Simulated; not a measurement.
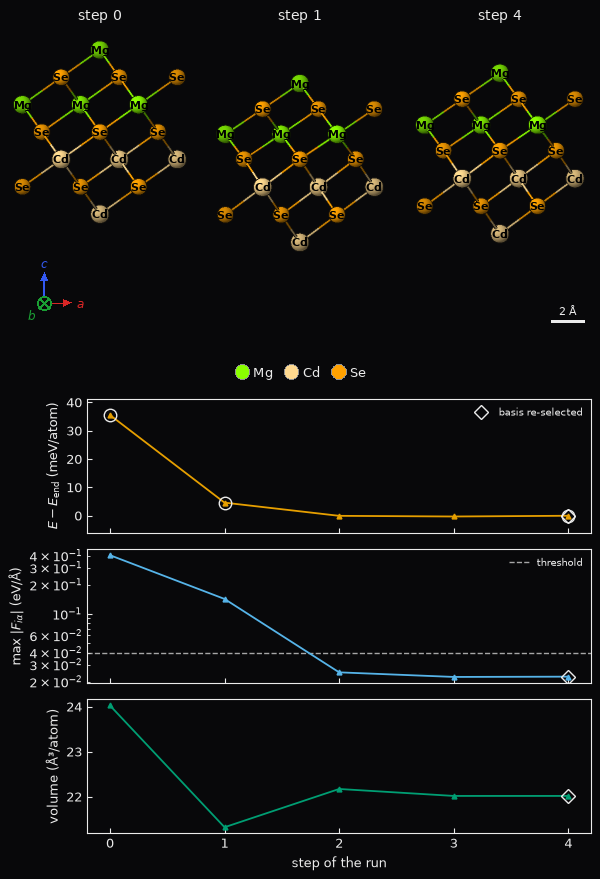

Frames of a relaxation of solid Mg3Cd2Se5 (a generated structure, set up in R-3m) (coarse preliminary run), marked on the history of the run. A ball-and-stick model of the atoms within 5.8 Å of the atom that moves most (axes of the conventional cell (3 times the calculation's cell)), seen along the b axis. Lengths and directions refer to the drawn axes.

All numbers below come from an electronic-structure code, DFT PBE, scalar-relativistic, plane waves, PAW. (plane-wave cutoff 420 eV; k-point mesh 6 × 6 × 6; occupations gaussian; smearing width 0.1 eV; no spin polarisation; cell and atoms relaxed; force threshold 0.04 eV/Å; at most 70 steps)

### Describe the path.

The largest moves relative to the cell, 0.14 Å, are those of Se atoms. By element the largest moves are Se 0.14 Å, Mg 0.08 Å, Cd 0.06 Å. Cell: a = b 4.081 → 3.963 Å (−2.9 %), c 49.980 → 48.564 Å (−2.8 %). Volume −8.4 %. Some distances before and after: Mg–Se 2.886 → 2.767 Å, Cd–Se 2.886 → 2.839 Å. Bond angles that change, for instance: Mg–Se–Cd 180.0° → 177.6°. The space group stays R-3m (No. 166). Over 3 accepted moves (4 points after the start) the energy falls by 35.6 meV per atom. The largest force component goes from 0.4 to 0.023 eV/Å. The pressure goes from −4.18 to 0.02 GPa. The SCF was repeated once at an unchanged geometry on a basis and grid sized afresh for the cell, which shifted the energy by 0.3 meV per atom at most. Energy changes below include the shifts from bases selected anew. From step 0 to 1: Se atoms move most (0.19 Å), volume −11.3 %, energy −30.9 meV per atom. From step 1 to 4: Se atoms move most (0.05 Å), volume +3.3 %, energy −4.6 meV per atom.

Time and hardware: the PBE cell relaxation behind this (10 atoms in its input) took 40 s on 4 threads of Arm Neoverse V2, with a peak memory of 1.1 GiB. The command was `dft run input.yaml --threads 4 --pin off --max-ram 8192MiB --backend cpu --events-out ev --progress --plain --runs-dir out`. The host was shared, so the time is rough. The program was a development build.
